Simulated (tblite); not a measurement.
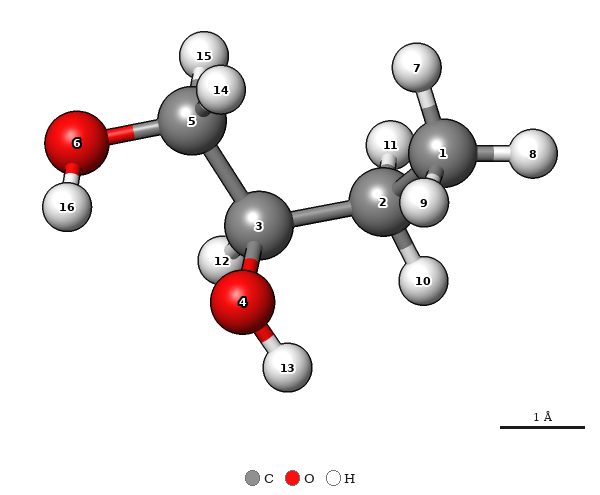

*The input geometry (ball-and-stick view, seen on its broad side; atoms are numbered from 1 in the order of the input).*

## Molecular dynamics of C4H10O2

The run: molecular dynamics of C4H10O2 (1,2-butanediol), SMILES CC[C@@H](O)CO. Method and program: GFN1-xTB Langevin dynamics, gas phase (tblite 0.8.0).

## Input file
```
{"job": {"dt": 1.0, "steps": 5000, "equilibration": 400, "friction": 0.005, "h_mass": 4.0, "method": "GFN1-xTB", "temperature": 600, "xc": "GFN1-xTB", "basis": "xTB", "kind": "md"}, "charge": 0, "multiplicity": 1}
C     -1.722208     0.588985     0.326661
C     -1.001844    -0.696710    -0.065911
C      0.476731    -0.479688    -0.409932
O      0.644302     0.425497    -1.488854
C      1.291703     0.095325     0.754638
O      2.663104     0.109258     0.457773
H     -1.395692     0.933478     1.303754
H     -2.795830     0.420788     0.364749
H     -1.519019     1.370895    -0.401638
H     -1.492422    -1.129165    -0.943698
H     -1.067652    -1.426652     0.742048
H      0.920076    -1.453008    -0.682186
H      0.097726     0.133306    -2.225426
H      0.938977     1.111891     0.970474
H      1.170721    -0.528176     1.642230
H      2.760930     0.559752    -0.390326
```

The first line tells a small driver script what to run in tblite; the rest is the geometry in Å.

Hardware: 1 CPU thread, shared host.

Run as:
```bash
OMP_NUM_THREADS=1 python <driver script> task.json out
```

## Output
```
t/fs     T/K   E - E0/eV
     0.0    640.0     0.0171
   225.0    632.3     0.9489
   450.0    427.5     1.3121
   675.0    530.9     0.9372
   900.0    418.5     1.0763
  1125.0    497.4     1.0491
  1350.0    595.2     1.1652
  1575.0    408.8     0.7218
  1800.0    726.2     0.8529
  2025.0    536.7     1.0674
  2250.0    802.2     1.3679
  2475.0    453.8     1.2060
  2700.0    459.7     1.0083
  2925.0    594.8     1.1909
  3150.0    852.0     1.3675
  3375.0    720.8     1.2186
  3600.0    618.2     0.7512
  3825.0    534.8     1.1023
  4050.0    797.7     1.3056
  4275.0    686.5     1.0792
  4500.0    511.4     1.3313
  4725.0    599.7     1.1401
  4950.0    670.2     1.0867
  5175.0    687.4     0.8028
  5400.0    541.4     0.8398
```

## Trajectory as extended XYZ (Å, eV, eV/Å), 13 of the 25 frames kept, from step=0 to step=5400
```
16
Properties=species:S:1:pos:R:3:forces:R:3 step=0 time_fs=0.0 energy=-632.82283 temperature=640.0
C    -1.7222    0.5890    0.3267   -0.0010   0.0250  -0.0190
C    -1.0018   -0.6967   -0.0659   -0.0020  -0.0210  -0.1030
C     0.4767   -0.4797   -0.4099    0.2770  -0.1250   0.0650
O     0.6443    0.4255   -1.4889   -0.1020   0.0860   0.0370
C     1.2917    0.0953    0.7546   -0.0620   0.0370   0.1850
O     2.6631    0.1093    0.4578    0.0640  -0.0760  -0.1360
H    -1.3957    0.9335    1.3038    0.0380   0.0540   0.1260
H    -2.7958    0.4208    0.3647   -0.0910  -0.0230   0.0030
H    -1.5190    1.3709   -0.4016    0.0190   0.0710  -0.0800
H    -1.4924   -1.1292   -0.9437   -0.0170  -0.0110  -0.0210
H    -1.0677   -1.4267    0.7420   -0.0140  -0.0730   0.0810
H     0.9201   -1.4530   -0.6822    0.0050  -0.1020  -0.0350
H     0.0977    0.1333   -2.2254   -0.0070   0.0300  -0.1850
H     0.9390    1.1119    0.9705   -0.0750   0.1340   0.0890
H     1.1707   -0.5282    1.6422   -0.1270  -0.0620   0.1510
H     2.7609    0.5598   -0.3903    0.0940   0.0570  -0.1550
16
Properties=species:S:1:pos:R:3:forces:R:3 step=450 time_fs=450.0 energy=-631.52779 temperature=427.5
C    -1.9002    1.1457    1.0987   -2.0510  -0.0390  -1.7400
C    -1.0785   -0.0568    1.4017    1.2760  -1.6370   1.5860
C     0.4429    0.0672    0.9116   -1.0320   0.8530   1.3440
O     0.6890    1.2192    0.1541   -0.1080   1.0560  -1.1060
C     1.3465    0.3817    2.1534    2.1750  -2.7510  -5.7700
O     2.6958    0.0504    1.6542    0.2930  -0.1150   0.8160
H    -1.7928    2.0215    1.6935    0.6010   0.5510   0.5910
H    -3.0072    0.8861    1.1559    1.1970   0.1610  -0.0470
H    -1.7047    1.4022    0.0209   -0.2930   0.0500   0.9110
H    -1.5135   -0.8892    0.8372   -0.0070  -0.1020   0.1500
H    -1.1092   -0.3852    2.5553    0.0990   0.8260  -2.3620
H     0.7832   -0.8109    0.3495   -0.1350  -0.2850   0.3000
H     0.3470    1.3157   -0.7579   -0.0050  -0.6410   0.6600
H     1.2540    1.3539    2.3628   -0.2110   4.0520   0.8680
H     1.0838   -0.1900    2.9476   -0.1910  -2.1140   2.4940
H     3.0705    0.3335    0.7726   -1.6070   0.1350   1.3040
16
Properties=species:S:1:pos:R:3:forces:R:3 step=900 time_fs=900.0 energy=-631.76364 temperature=418.5
C    -0.8390    0.5940    0.7458    2.3150   3.1890   0.7790
C    -0.2017   -0.7079    1.2253   -1.7710  -0.9070  -0.0610
C     1.2933   -0.7173    0.9559    1.1390  -1.7490   1.9620
O     1.5460   -0.5588   -0.3875    0.7410  -0.6920  -1.6340
C     2.1125    0.2749    1.7946   -0.9360  -1.9200   1.8590
O     3.4623    0.0495    1.5949    1.0720   0.0520  -1.2540
H    -0.7466    1.4730    1.4970    0.5580  -1.3930  -0.7100
H    -1.8423    0.7311    0.5355   -2.3520  -1.1640  -0.3570
H    -0.3592    0.9943   -0.1843    0.0780  -0.5930   0.6680
H    -0.7332   -1.5233    0.5942    1.0230   0.8230   1.1830
H    -0.3729   -0.8835    2.3290   -0.0760   0.0870  -1.1380
H     1.8180   -1.6689    1.4547   -1.3810   0.7080  -1.6570
H     1.5595   -1.4108   -0.8832   -0.1240   0.7470   0.5310
H     1.7748    1.2806    1.7418    0.0020   1.2550  -0.2190
H     1.9393   -0.1668    2.8282   -0.2500   1.1600  -0.4130
H     3.5987   -0.2749    0.6778   -0.0370   0.3950   0.4630
16
Properties=species:S:1:pos:R:3:forces:R:3 step=1350 time_fs=1350.0 energy=-631.67471 temperature=595.2
C     0.3156   -0.2680    0.2295   -1.8340  -0.6760   1.1900
C     1.4299   -0.8341    1.1528    1.2570  -0.1690  -1.5290
C     2.6925    0.0190    1.0216    1.1980   3.5530   0.7670
O     3.5596   -0.1896   -0.0969   -1.1160  -1.4190  -0.1840
C     2.3496    1.5942    1.0240    1.1620  -0.4150   2.1740
O     3.6665    2.1759    1.4117   -2.6840   0.3230  -0.0490
H    -0.6675   -0.8599    0.2878    1.4460   0.5150   0.1660
H     0.5937   -0.2891   -0.7907    0.5580  -0.0440  -1.0690
H     0.0036    0.7838    0.4649    0.5640  -0.9260   0.1080
H     1.8417   -1.8457    0.9778   -0.8790   0.0610  -0.7810
H     1.1296   -0.9083    2.1627   -0.4940   0.5120   1.2630
H     3.4334    0.0483    1.9035   -1.4100  -0.9950  -0.3290
H     3.9675    0.6116   -0.4158   -0.0090   0.4340  -0.0350
H     1.9456    2.0993    0.1629    0.2910  -0.2250  -0.9470
H     1.5573    1.8199    1.8134    1.3660  -0.2410  -0.3610
H     4.3306    1.7398    0.8931    0.5820  -0.2880  -0.3830
16
Properties=species:S:1:pos:R:3:forces:R:3 step=1800 time_fs=1800.0 energy=-631.98705 temperature=726.2
C     2.1173    0.9147   -1.0269    0.6500  -2.3290   0.3150
C     3.0627    0.2424    0.0332   -0.4540   2.0000   0.3720
C     3.2657    1.1132    1.3470   -0.0090   0.8160  -0.8890
O     4.2928    2.0793    1.0494   -0.5850   0.6880  -0.9290
C     2.0251    1.8871    2.0448    2.9970   0.1890  -2.3580
O     2.4829    2.6465    3.1236   -0.8180  -0.3960   0.6130
H     2.4861    0.3226   -1.9356   -1.2670   1.2950   0.6630
H     2.2098    1.9924   -1.1186    0.2530  -0.1190  -0.0850
H     1.1006    0.6441   -0.6973    0.1660   0.2300  -0.7190
H     4.0407    0.3298   -0.4352    0.3250  -0.6710   0.0920
H     2.7528   -0.8087    0.1744    0.2220   0.6120   0.2100
H     3.7979    0.5130    2.0449    0.0490  -0.9710   1.1310
H     4.1381    2.5691    0.1973   -0.0410  -0.6210   1.0830
H     1.7234    2.5679    1.2109   -0.7610  -0.4550   0.5810
H     1.3868    1.0978    2.3444   -1.2700  -0.2990   0.3630
H     3.3912    2.9306    3.0420    0.5440   0.0310  -0.4440
16
Properties=species:S:1:pos:R:3:forces:R:3 step=2250 time_fs=2250.0 energy=-631.47202 temperature=802.2
C     3.0572    1.5420   -1.2206    0.3480   1.2240   1.8650
C     4.0829    2.2617   -0.1526   -0.8420  -0.4290  -4.3160
C     3.3050    2.8779    0.9333   -0.6540  -1.3350   0.8770
O     2.4217    3.8364    0.5180   -2.9160   1.7590  -2.9950
C     2.6626    1.6922    1.7175   -0.7750   2.3850   1.0170
O     2.3579    2.2611    3.0652   -0.5580  -0.8480  -1.2100
H     3.4079    1.4019   -2.2592    0.0840  -0.1350   0.9480
H     2.1868    2.1933   -1.2127   -0.1420   0.2820  -0.6270
H     2.6686    0.6880   -0.6810    0.3320  -0.8210  -0.6260
H     4.5016    3.0534   -0.7798    0.6770  -0.0340   0.2470
H     4.7737    1.4974    0.1182    0.7880  -0.1630   0.4390
H     3.8744    3.4139    1.6699    1.0960   0.1740   0.4680
H     1.9487    3.8357   -0.4406    1.7730  -0.6670   2.9680
H     1.8086    1.3044    1.1327   -0.0970   0.1120   0.8190
H     3.4570    0.9510    1.7410   -0.2450  -0.2700   0.8990
H     1.6576    2.9778    3.1093    1.1290  -1.2320  -0.7760
16
Properties=species:S:1:pos:R:3:forces:R:3 step=2700 time_fs=2700.0 energy=-631.83161 temperature=459.7
C     4.2968    3.2889   -1.4242    0.5110  -0.2290  -2.1340
C     2.9676    3.2917   -0.7010   -0.2170  -1.0660  -1.1330
C     2.7542    2.3182    0.4717   -1.2880   0.2940  -0.1760
O     1.5235    2.9037    1.0935    1.2130  -1.8170  -0.3350
C     2.5495    0.8051   -0.1074   -1.0730   1.9950   0.8270
O     2.1872   -0.0389    0.9362    0.2130  -0.6000   0.5830
H     4.5126    4.2042   -2.0117   -0.5530   0.2220   0.8370
H     4.4080    2.5854   -2.3011   -0.1160  -0.2710   1.5300
H     5.0311    3.2241   -0.6562    1.1030  -0.4700   0.1660
H     2.1770    3.0444   -1.4523    0.1790   0.8010   0.6830
H     2.9645    4.2666   -0.2784   -0.9500   1.0250   0.2820
H     3.5080    2.4303    1.2725    0.2000  -0.5310  -0.4890
H     1.4095    2.4819    1.9697    0.0270   0.2630  -0.5350
H     1.6249    0.8668   -0.8039    1.8530  -0.1290   0.2250
H     3.5210    0.4049   -0.4443   -0.5480   0.4810  -0.6480
H     1.2694    0.1249    1.1387   -0.5540   0.0330   0.3180
16
Properties=species:S:1:pos:R:3:forces:R:3 step=3150 time_fs=3150.0 energy=-631.47245 temperature=852.0
C     3.7331    3.0106   -1.7330    1.5370  -2.9190   1.4890
C     2.6343    3.6013   -0.8984    2.2190   0.1160   2.3290
C     2.1380    2.5948    0.1232   -1.7380  -1.1040   1.4270
O     1.8988    3.1474    1.4946   -0.8620   1.9200  -3.4520
C     0.8829    1.8614   -0.5457   -1.0860   0.2470   2.9580
O     0.6397    0.4640   -0.2039    0.9640   1.1820  -1.2540
H     4.2949    3.8272   -2.0759    1.0370   0.8510  -0.8960
H     3.4704    2.3180   -2.5566   -0.1940   0.4970   0.4890
H     4.4377    2.3744   -0.9767   -1.3990   1.4100  -1.8490
H     1.9216    4.0929   -1.4649   -1.8560   0.5690  -1.1680
H     3.1594    4.4272   -0.3561   -0.3950  -0.4010   0.0410
H     2.7898    1.8058    0.4320    1.2000  -0.6810  -0.6110
H     1.6389    4.1010    1.2682    0.2560  -1.6160   1.0730
H     0.0182    2.4168   -0.1237    0.0350  -0.0810  -0.2440
H     0.8542    1.9797   -1.5980    0.3200   0.1290  -1.1470
H     0.7072    0.0104   -1.0691   -0.0380  -0.1190   0.8150
16
Properties=species:S:1:pos:R:3:forces:R:3 step=3600 time_fs=3600.0 energy=-632.08873 temperature=618.2
C     3.5896    1.8073   -3.1259   -0.0520   2.5390  -0.7890
C     3.5070    2.7793   -1.9100   -0.5600  -2.8030   1.1920
C     2.0593    3.2176   -1.4775    0.2740  -0.1900  -1.5520
O     2.1475    4.3303   -0.6819    1.0730   1.9610   0.1040
C     1.0337    3.5559   -2.5821    1.6300   0.5520  -1.0510
O     0.6349    2.3766   -3.2404   -1.2110   0.1730   0.3130
H     4.6635    1.8166   -3.4214   -0.8310  -0.2940  -0.0900
H     2.9459    2.2808   -3.9346    1.0020  -0.7510   0.6060
H     3.2316    0.8261   -2.9498   -0.2590  -0.8310   0.3710
H     4.1673    3.5924   -2.1341    0.0550   0.7960   0.1110
H     3.9452    2.1794   -1.0140   -0.5610   1.1970  -1.1850
H     1.5115    2.5131   -0.9246   -0.2070  -1.7840   1.1400
H     2.6425    4.9525   -1.2640   -0.3550   0.1170   0.9520
H     0.2040    4.1309   -2.1146    0.2810  -0.4320  -0.3060
H     1.5411    4.1563   -3.3773   -0.2980   0.4980   0.5220
H    -0.2332    2.6507   -3.5729    0.0210  -0.7490  -0.3410
16
Properties=species:S:1:pos:R:3:forces:R:3 step=4050 time_fs=4050.0 energy=-631.53435 temperature=797.7
C     2.1099    0.5459   -4.4639   -2.8110  -2.5750  -0.2060
C     2.2911    2.0522   -4.5698    1.9600  -0.9030  -1.4080
C     2.2894    2.8869   -3.3209    1.3850  -0.4920   0.8800
O     3.0713    4.0531   -3.4102    0.8820   1.1330  -1.7000
C     0.8879    3.2919   -3.0096   -1.3130   0.7040   2.9970
O     0.1039    2.1120   -3.1141    0.5180   0.3350  -0.7160
H     1.4626    0.1694   -5.3835    1.0700   0.7790   1.8460
H     1.6442    0.0676   -3.5354   -0.1940   1.4520  -0.9420
H     2.9599   -0.1037   -4.4766    1.3420   0.3480  -0.5000
H     1.6643    2.4071   -5.3753   -0.5960   0.4180   0.0790
H     3.3134    2.1119   -5.0023   -0.1370   0.3910   0.1410
H     2.8192    2.3073   -2.5428   -0.5890  -0.2660   0.2780
H     3.3888    4.2877   -4.3327   -0.6860  -0.5310   1.3650
H     0.7360    3.7817   -1.8389    0.5400  -1.0640  -3.2370
H     0.6813    4.0304   -3.8048   -0.7290   0.0530   0.4990
H    -0.6068    2.0411   -2.4955   -0.6410   0.2190   0.6220
16
Properties=species:S:1:pos:R:3:forces:R:3 step=4500 time_fs=4500.0 energy=-631.50860 temperature=511.4
C     0.3370    1.1685   -4.5956    1.5030   0.0780   0.4820
C     1.1677    2.5064   -4.3208   -0.5130   0.4650  -2.8320
C     2.0862    2.5389   -3.1044   -1.2960  -1.0180   0.0570
O     3.1553    3.3316   -3.4012    1.7080   1.2600   0.2930
C     1.4872    2.8847   -1.7271    1.4940   0.4290   1.1560
O     0.6125    1.8507   -1.4457   -0.5830  -3.2400   1.9080
H     0.4189    0.5703   -3.6566   -0.0490   0.1160  -0.7720
H     0.8253    0.5592   -5.4758   -1.2320   1.2490   1.6410
H    -0.7360    1.3928   -4.7084    0.5860  -0.1430  -0.4420
H     0.5316    3.4246   -4.4009   -0.0100  -0.7780   0.6450
H     1.8015    2.6953   -5.2704   -0.3980  -0.5740   1.4470
H     2.3990    1.4911   -2.8859    0.2380  -0.0480  -0.3570
H     3.6327    3.5302   -2.5657   -0.1010  -0.0390  -0.7010
H     2.4639    2.9329   -1.0913   -1.3750  -0.3750  -0.1920
H     0.9455    3.8172   -1.4095    0.3370  -0.3950  -1.1970
H     0.9299    0.9126   -1.0850   -0.3080   3.0130  -1.1350
16
Properties=species:S:1:pos:R:3:forces:R:3 step=4950 time_fs=4950.0 energy=-631.75322 temperature=670.2
C    -0.4051    2.0136   -4.2251   -0.7200  -0.7410   0.5980
C     0.9654    2.3572   -3.7118   -0.6130   0.0470   4.3880
C     1.8091    1.2212   -3.0158    0.1840   3.7820   0.8160
O     2.9968    1.8702   -2.5193   -0.2250   1.2440  -0.4750
C     1.1153    0.6275   -1.8064    1.3910  -1.4360   0.2490
O     0.3363   -0.4009   -2.3453   -0.5750  -0.8100   0.4530
H    -0.9815    1.7193   -3.2877    0.1870   0.3160  -1.5120
H    -0.3477    1.1564   -4.8982   -0.1600  -0.0580   0.0080
H    -0.8828    2.8465   -4.7730    0.2190  -0.3260   0.5170
H     0.7705    2.9571   -2.7327   -0.0130  -0.2370  -1.3770
H     1.5299    3.0447   -4.2498    1.1790   0.6320  -1.6690
H     2.1475    0.4952   -3.6660    0.4930  -1.9840  -1.6130
H     2.9033    2.8505   -2.6543    0.2740  -1.1750   0.3050
H     2.0241    0.1951   -1.1411   -2.1530   0.9110  -0.7980
H     0.3847    1.2545   -1.3034    0.5310   0.4440   0.4580
H     0.9458   -0.9474   -2.8401    0.0020  -0.6100  -0.3480
16
Properties=species:S:1:pos:R:3:forces:R:3 step=5400 time_fs=5400.0 energy=-632.00011 temperature=541.4
C    -0.9410    1.4569   -4.3129   -1.2860  -0.8900  -1.0320
C     0.2873    1.8406   -3.5324   -1.6360  -0.6150   2.1050
C     1.0831    0.5828   -2.9875   -1.8810  -0.1180  -1.8020
O     2.2446    1.0425   -2.4945    3.2050  -0.4350   1.0840
C     0.4446   -0.3928   -1.9237   -0.1450   0.6900  -0.0800
O    -0.8328   -0.8888   -2.2218    0.5020  -0.5440  -1.6280
H    -1.5643    0.7019   -3.8295    0.1050   0.0130   0.2740
H    -0.6008    0.9817   -5.2593   -0.3530   0.4290   0.2930
H    -1.6446    2.2914   -4.5317    0.8140  -0.2710   0.0380
H    -0.0661    2.4450   -2.6247    0.8440  -0.3620  -1.2100
H     0.8311    2.3836   -4.2818    1.0500   0.5330   0.4340
H     1.3555    0.0143   -3.8999   -0.2760  -0.3670   0.0330
H     2.3201    1.9297   -2.1770   -0.4860   0.8510   0.2890
H     1.0826   -1.2106   -1.6013    0.7920  -0.4320  -0.8060
H     0.3665    0.1243   -1.0098   -0.3880   1.3740   1.3490
H    -0.6478   -1.3812   -3.0572   -0.8630   0.1430   0.6600
```

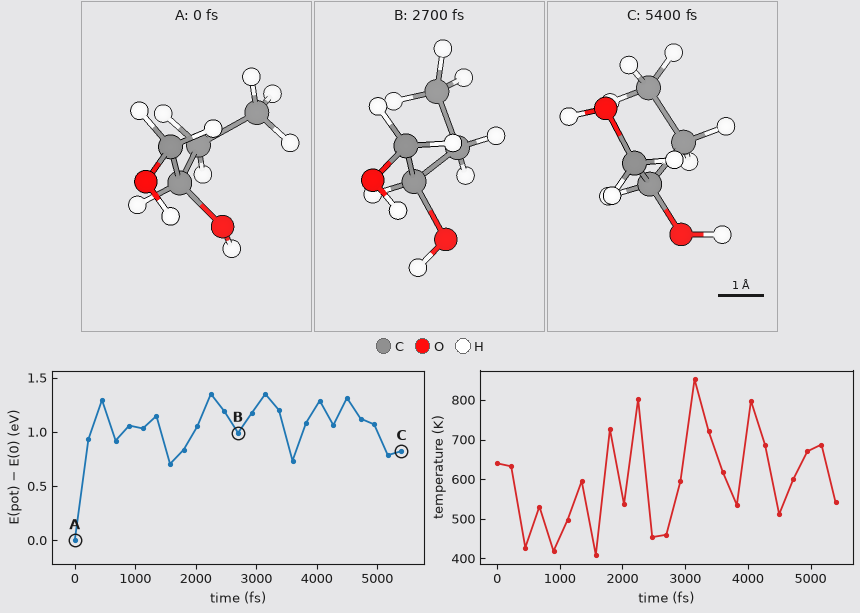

*Frames of the molecular dynamics (ball-and-stick, seen at a tilt) above the curves, on which the letters mark them.*

The trajectory kept here has 25 frames over 5400 fs. The temperature starts at 640 K, ranges from 409 to 852 K and averages 637 K over the second half. The potential energy ends 0.823 eV above its first value. After an unweighted best fit of the last frame on the first, the root-mean-square displacement is 1.65 Å, and H15 has moved furthest (2.87 Å).

## Summary

- outcome: finished
- mean temperature over the second half: 637 K
- trajectory: 25 frames kept, 5400 fs
- wall time: 27 s
- peak memory: 0.43 GiB

Hardware: one thread of Arm Neoverse V2. The machine was shared with other jobs.
